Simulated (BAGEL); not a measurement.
# HF/jorge-DZP-DKH (DKH2, density fitting with AutoAux, max step 0.1) run of CH2I2 (diiodomethane)

Wanted: a structure relaxation of CH2I2 (diiodomethane). 

Program for the calculation: BAGEL 1.2.2.

1 further run of the same task is left out (set aside as unsound or not needed).

## 1. The structure to begin with

CH2I2 has 5 atoms, charge 0, and is taken as a singlet. SMILES: `ICI`. Geometry: relaxed at PBE0-D4/def2-TZVP. The run starts from this shape.

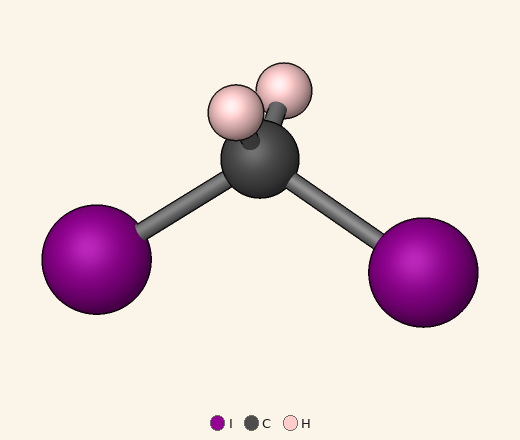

Viewed from a chosen angle; iodine purple, carbon dark grey, hydrogen pink.

## 2. A geometry optimisation at HF/jorge-DZP-DKH (DKH2, density fitting with AutoAux, max step 0.1)

Contents of input.json:

```json
{ "bagel" : [

{
  "title" : "molecule",
  "basis" : "jorge-dzp-dkh.json",
  "df_basis" : "jorge-dzp-dkh-autoaux.json",
  "dkh" : "true",
  "geometry" : [
    { "atom" : "I", "xyz" : [    -1.22718815,    -1.88708051,     3.06967112 ] },
    { "atom" : "C", "xyz" : [    -0.25171152,     0.17139816,    -0.23092453 ] },
    { "atom" : "I", "xyz" : [     3.63564409,     0.08503768,    -1.21339314 ] },
    { "atom" : "H", "xyz" : [    -0.76250449,     2.12858751,     0.09013994 ] },
    { "atom" : "H", "xyz" : [    -1.30013157,    -0.63702668,    -1.79353906 ] }
  ]
},

{
  "title" : "optimize",
  "maxstep" : 0.1,
  "maxiter" : 40,
  "method" : [
    {
      "title" : "hf"
    }
  ]
}

]}
```

The basis set jorge-DZP-DKH is read from a file made from the Basis Set Exchange's data (not shown).

Command:

```bash
$ BAGEL_NUM_THREADS=1 BAGEL input.json > input.out
```

What it wrote:

```text
* using 1 threads per process

  ===============================================================
  ===============================================================

  *** Geometry ***

  { "atom" : "I", "xyz" : [     -1.227188,     -1.887081,      3.069671 ] },
  { "atom" : "C", "xyz" : [     -0.251712,      0.171398,     -0.230925 ] },
  { "atom" : "I", "xyz" : [      3.635644,      0.085038,     -1.213393 ] },
  { "atom" : "H", "xyz" : [     -0.762504,      2.128588,      0.090140 ] },
  { "atom" : "H", "xyz" : [     -1.300132,     -0.637027,     -1.793539 ] },

  Number of auxiliary basis functions:     1100

  Since a DF basis is specified, we compute 2- and 3-index integrals:
    o Being stored without compression. Storage requirement is 0.129 GB

  Number of basis functions:      121
  Number of electrons      :      114

    * METHOD: MOLECULE                             1.37

    o Connectivitiy analysis
       bond:       0     1     bond length    4.0103 bohr
       bond:       0     2     bond length    6.7736 bohr
       bond:       1     2     bond length    4.0105 bohr
       bond:       1     3     bond length    2.0481 bohr
       bond:       1     4     bond length    2.0480 bohr
      Nonredundant internal coordinate generated (dim = 9)
    * Use approximate Hessian for optimization

  *** RHF ***

  === Nuclear Repulsion ===
   621.6572941238

      * DIIS with orbital gradients will be used.

  === RHF iteration (jorge-dzp-dkh.json) ===
      0     -14249.50728426          0.02128504           0.86
      1     -14249.58694753          0.00168105           0.85
      2     -14249.58903431          0.00063521           0.80
      3     -14249.58934635          0.00027373           1.18
      4     -14249.58941682          0.00003984           0.99
      5     -14249.58942279          0.00001376           0.83
      6     -14249.58942320          0.00000374           0.91
      7     -14249.58942327          0.00000148           0.79
      8     -14249.58942327          0.00000032           0.79
      9     -14249.58942327          0.00000009           0.84
     10     -14249.58942328          0.00000004           0.83
     11     -14249.58942327          0.00000002           0.83
     12     -14249.58942328          0.00000001           0.85
    * SCF iteration converged.

    * Permanent dipole moment:
           (    0.401307,    -0.295534,     0.319371) a.u.

  * Nuclear energy gradient

    o Atom   0
        x          0.0018414590
        y          0.0013184715
        z         -0.0024616685
    o Atom   1
        x          0.0001697909
        y         -0.0001516688
        z          0.0001574565
    o Atom   2
        x         -0.0028222463
        y         -0.0005793834
        z          0.0016594165
    o Atom   3
        x          0.0003909486
        y         -0.0003696595
        z          0.0002675158
    o Atom   4
        x          0.0004200395
        y         -0.0002177584
        z          0.0003772773
  * Gradient computed with                              8.64

  === Convergence status ===

                         Maximum     Tolerance   Converged?
  * Gradient            0.002822      0.000300           No
  * Displacement        0.002618      0.001200           No
  * Energy change  -14249.589423      0.000001           No

  *** Geometry optimization started ***
     iter         energy               grad rms       time

      1     -14249.58942328          0.00123955       21.59
      2     -14249.58944392          0.00104932       16.08
      3     -14249.58950413          0.00029268       18.65
      4     -14249.58951294          0.00015065       19.49
      5     -14249.58951463          0.00007361       18.11

  *** Geometry ***

  { "atom" : "I", "xyz" : [     -1.248999,     -1.897172,      3.090711 ] },
  { "atom" : "C", "xyz" : [     -0.239830,      0.161359,     -0.219576 ] },
  { "atom" : "I", "xyz" : [      3.655800,      0.096575,     -1.236085 ] },
  { "atom" : "H", "xyz" : [     -0.754637,      2.118770,      0.098892 ] },
  { "atom" : "H", "xyz" : [     -1.291585,     -0.643599,     -1.782820 ] },

    * METHOD: OPTIMIZE                            93.94

  ===============================================================
```

Wall time 96 s (1 thread of Arm Neoverse V2, shared host); peak memory 1.1 GiB.

The path in brief:

```csv
step,energy from the first frame kept (eV),largest force (eV/Å)
0,0.0000,0.1720
1,-0.0006,0.1465
2,-0.0022,0.0309
3,-0.0024,0.0165
4,-0.0025,0.0101
```

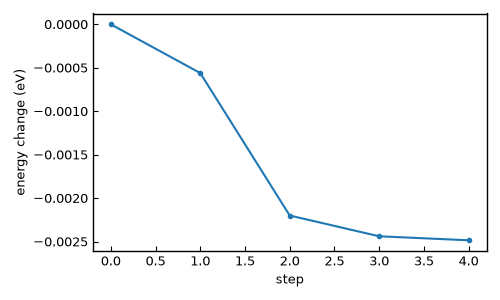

Energy along the run.

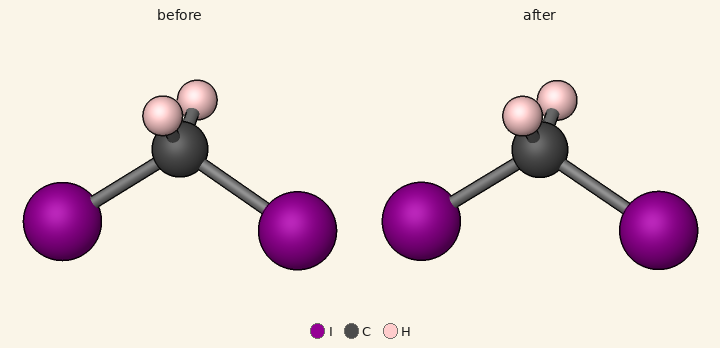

Before and after, at one scale.

After the run. Bond lengths: I1–C2 2.131 Å, C2–I3 2.131 Å, C2–H4 1.084 Å, C2–H5 1.084 Å. Angles: I1–C2–I3 116.2°, I1–C2–H4 107.3°, I1–C2–H5 107.3°, I3–C2–H4 107.3°, I3–C2–H5 107.3°, H4–C2–H5 111.4°.

## 3. Outcome

Level: HF/jorge-DZP-DKH (DKH2, density fitting with AutoAux, max step 0.1).

| quantity | value |
| --- | --- |
| total energy at the end | -14249.58951 Eh |

**Reading.** At the final geometry: Bond lengths: I1–C2 2.131 Å, C2–I3 2.131 Å, C2–H4 1.084 Å, C2–H5 1.084 Å. Angles: I1–C2–I3 116.2°, I1–C2–H4 107.3°, I1–C2–H5 107.3°, I3–C2–H4 107.3°, I3–C2–H5 107.3°, H4–C2–H5 111.4°. The optimisation took 5 steps and changed the energy by -0.002 eV.
